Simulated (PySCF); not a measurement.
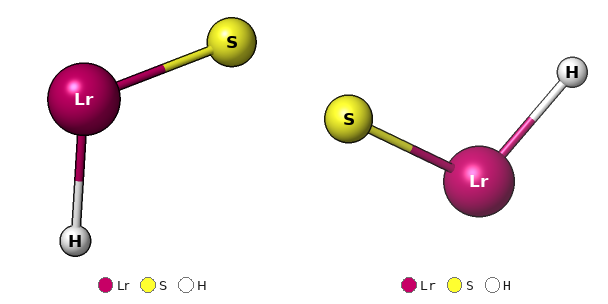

Both panels show the same species.

Charge 0, singlet. The computed structure is the end point of a PBE0/RSC97/def2-TZVP with core potentials optimisation.

Question: Give the formula.

Answer: HLrS, 3 atoms: 1 hydrogen, 1 lawrencium and 1 sulfur.

Question: How many bonds of each kind are drawn?

Answer: 1 Lr–S, 1 Lr–H. Sticks follow a distance rule.

The parts below concern this one geometry. Atoms keep their numbers from picture to picture.

**Shape**

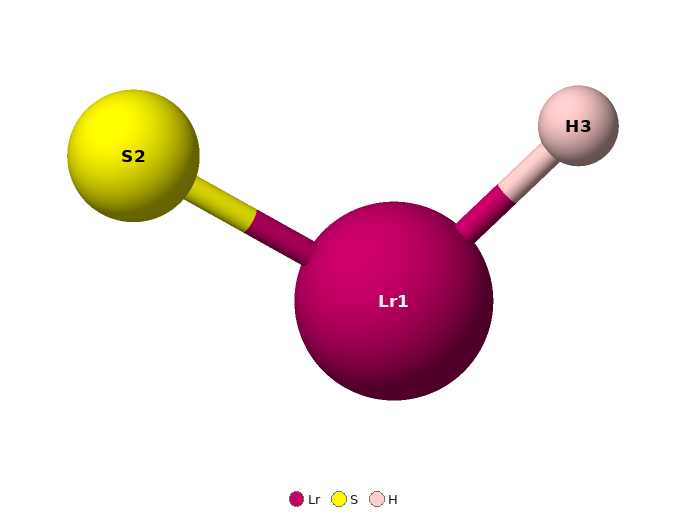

Numbered structure.

Estimate the angles S2–Lr1–H3.

```csv
angle,degrees
S2–Lr1–H3,104.4
```

**Vibrations**

Harmonic vibrations computed with RKS-based PBE0, Lr Stuttgart RSC 1997 with ECP60, S def2-TZVP, H def2-TZVP; scalar-relativistic core potentials; density fitting (PySCF 2.14.0) at a stationary point of the same level.

Question: List the wavenumbers.

Answer: 3 modes: 430, 499, 1550 cm⁻¹.

**Dipole moment**

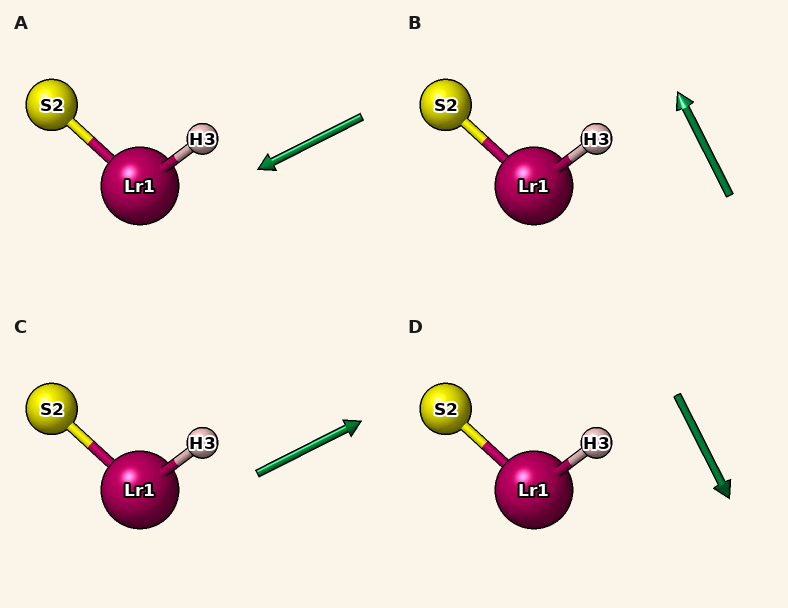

The same molecule four times, each with an arrow. Method: RKS-based PBE0, Lr Stuttgart RSC 1997 with ECP60, S def2-TZVP, H def2-TZVP; scalar-relativistic core potentials; density fitting (PySCF 2.14.0).

Question: Which arrow points along the dipole moment, from the negative to the positive end?

Answer: D. The dipole moment is 7.83 D; it points from the side of S2 to the side of Lr1 (the outermost atoms at the two ends).

**Bond orders**

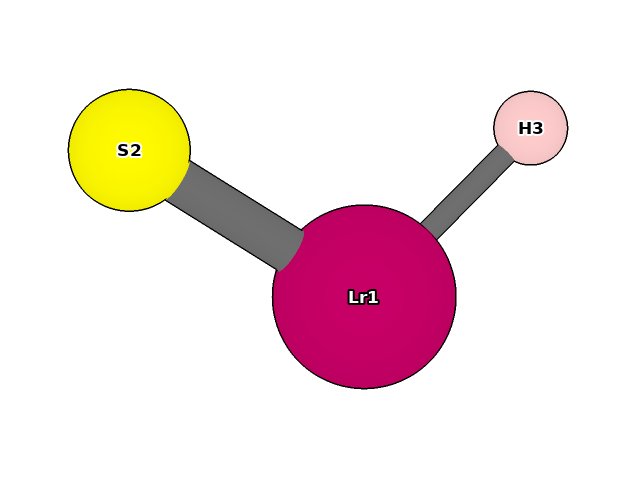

The thickness of each stick grows with its Mayer bond order. Level of theory: PBE0/RSC97/def2-TZVP, core potentials on Lr (PySCF 2.14.0).

List the Mayer bond orders of Lr1–S2, Lr1–H3.

```tsv
bond	Mayer order	length (Å)
Lr1–S2	2.22	2.281
Lr1–H3	0.95	1.919
```

The search tried a few shapes and spins; others may lie lower.

The PySCF run behind this (3 atoms in its input) took 59 s of wall time on 4 threads of Arm Neoverse V1. The host was shared, so the time is rough.
